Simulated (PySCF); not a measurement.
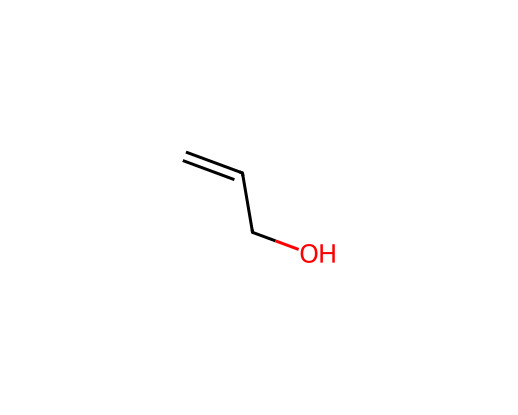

Simulated data, not a measurement (program: PySCF).

> Write the SMILES.

C=CCO

> Give the formula, hydrogens included.

C3H6O.

> An optimisation with PBE0-D3(BJ)/def2-SVP gave a structure of which point group?

C1. Other conformers may differ.

Timing: the PBE0-D3(BJ)/def2-SVP geometry optimisation behind this (10 atoms in its input) took 15 s of wall time on one thread (processor not recorded).
